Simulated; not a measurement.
# Calculations on BN2H6

Part 1: Relaxation

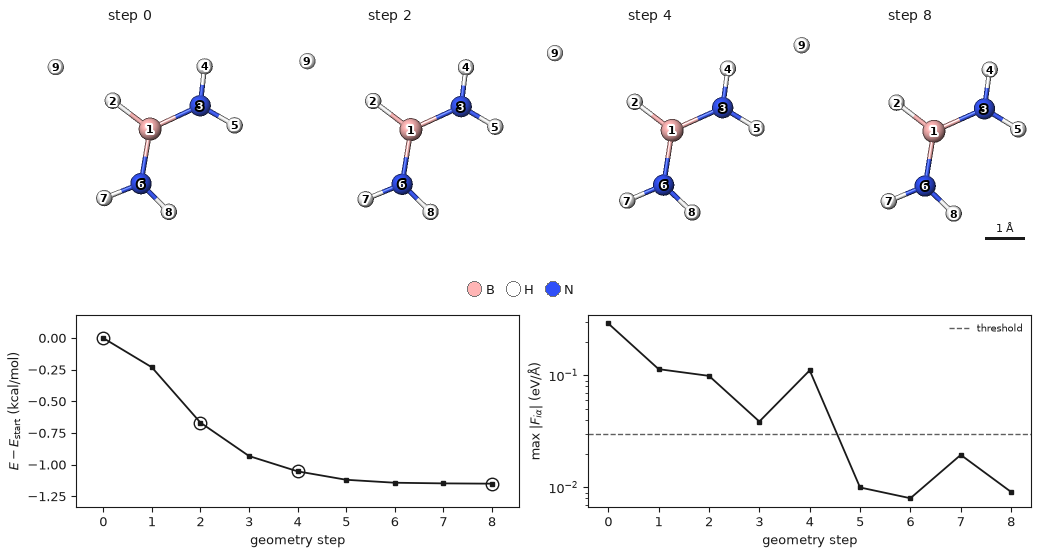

Frames of a relaxation of BN2H6 (multiplicity 2), marked on the history of the run. The picture is a ball-and-stick view, seen at a tilt.

The run was meant to prepare an end point of a later path (reaction) calculation, from a guessed geometry; whether the relaxed structure still is that end point isn't judged here.

All numbers below come from UKS PBE/6-31G*. Settings: collinear spin; force threshold 0.03 eV/Å; at most 50 steps.

Describe the path.

Answer. After 8 geometry steps the energy has fallen by 1.15 kcal/mol. The largest force component goes from 0.29 to 0.0091 eV/Å. The atom that moves furthest after the best rigid fit is H9 (1.05 Å). Largest moves by element: H 1.05 Å, N 0.14 Å, B 0.11 Å. Some distances before and after: B1–H2 1.204 → 1.210 Å. From step 0 to 2: H9 moves most (0.26 Å), energy −0.67 kcal/mol. From step 2 to 4: H9 moves most (0.39 Å), energy −0.38 kcal/mol. From step 4 to 8: H9 moves most (0.41 Å), energy −0.10 kcal/mol.

| step | E − E(0), kcal/mol | largest force component, eV/Å |
| --- | --- | --- |
| 0 | 0.00 | 0.2908 |
| 1 | -0.23 | 0.1137 |
| 2 | -0.67 | 0.0991 |
| 3 | -0.93 | 0.0388 |
| 4 | -1.05 | 0.1110 |
| 5 | -1.12 | 0.0100 |
| 6 | -1.14 | 0.0080 |
| 7 | -1.15 | 0.0195 |
| 8 | -1.15 | 0.0091 |

Part 2: Relaxation

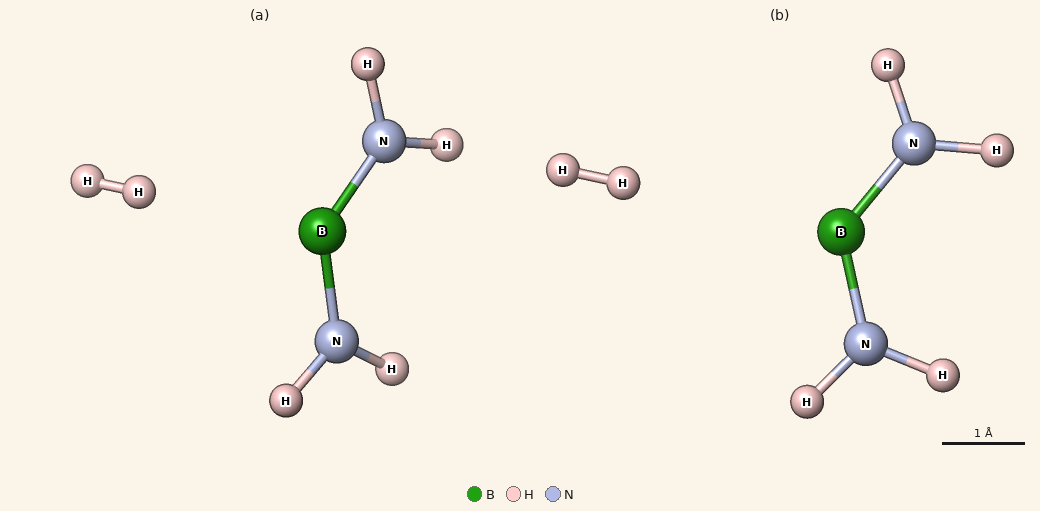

The structure of BN2H6 (multiplicity 2) before (left) and after (right) a relaxation, at one scale.

A ball-and-stick model, seen face on.

The run was meant to prepare an end point of a later path (reaction) calculation, from a guessed geometry; whether the relaxed structure still is that end point isn't judged here.

Computed with UKS PBE/6-31G*. (collinear spin; force threshold 0.03 eV/Å; at most 50 steps)

Summarise the run.

The largest moves after the best rigid fit, 0.67 Å, are those of H atoms. By element the largest moves are H 0.67 Å, B 0.49 Å, N 0.17 Å. Among the contacts that change: H–H 0.716 → 0.759 Å. Over 12 accepted moves (14 points after the start) the energy falls by 1.62 kcal/mol. Largest force component: 1.6 eV/Å at the start, 0.029 eV/Å at the end. The line search rejected the trial steps at points 3, 11 of the run, counted from 0. The forces were under the threshold at step 9 (counted from 0), but the run went on from there.

Limits of the set-up: the start holds two separate molecules, 2.4 Å apart at their closest, whose relative position is a soft coordinate and is computed without a dispersion correction.

Part 3: Path

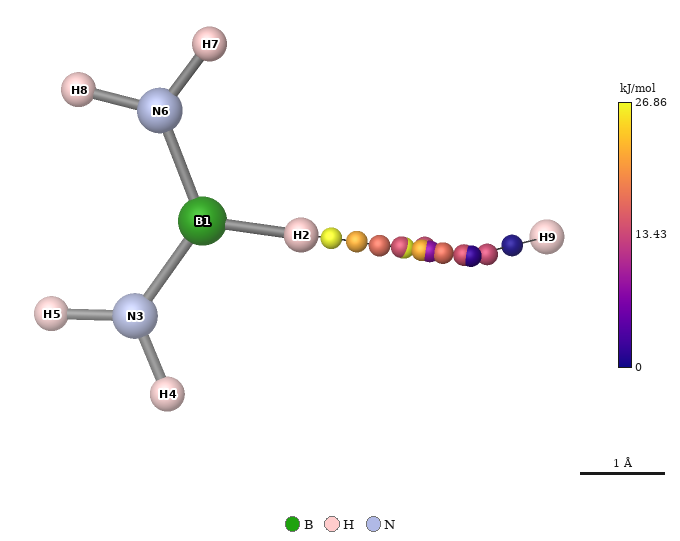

A search for the minimum-energy path of BN2H6 (multiplicity 2), made up at the start of BN2H5 and H by the nudged elastic band. Images are numbered from 0 (start) to 8 (end). The start is drawn whole; smaller spheres mark the moving atoms (H) in the later images, joined by lines and coloured by the energy of the image relative to the start. A ball-and-stick model, seen face on.

All numbers below come from UKS PBE/6-31G*. Run with 7 movable images; climbing image; force threshold 0.03 eV/Å; iteration limit 60; starting path through a guess of the saddle point.

Q: What moves, how far, and at what cost in energy?

A: A hydrogen atom shifts from one atom to another. Breaking: B1–H2 (1.21 → 1.62 at the top → 2.75 Å). Forming: H2–H9 (2.99 → 0.89 at the top → 0.76 Å). The energy climbs by 26.9 kJ/mol to image 4 and then falls by 13.0 kJ/mol, so the end point sits at +13.9 kJ/mol. The band converged in 18 iterations. The largest component of the band force went from 13 to 0.027 eV/Å. The climbing image converged on the top of the path. Its vibrational analysis gives one imaginary mode (643i cm⁻¹), as a transition state must have.

Limits of the set-up: the start holds two separate molecules, 3.0 Å apart at their closest, whose relative position is a soft coordinate and is computed without a dispersion correction.

The run took 4.4 min on 1 thread of Arm Neoverse V2, with other jobs on the host, peak memory 0.13 GiB.
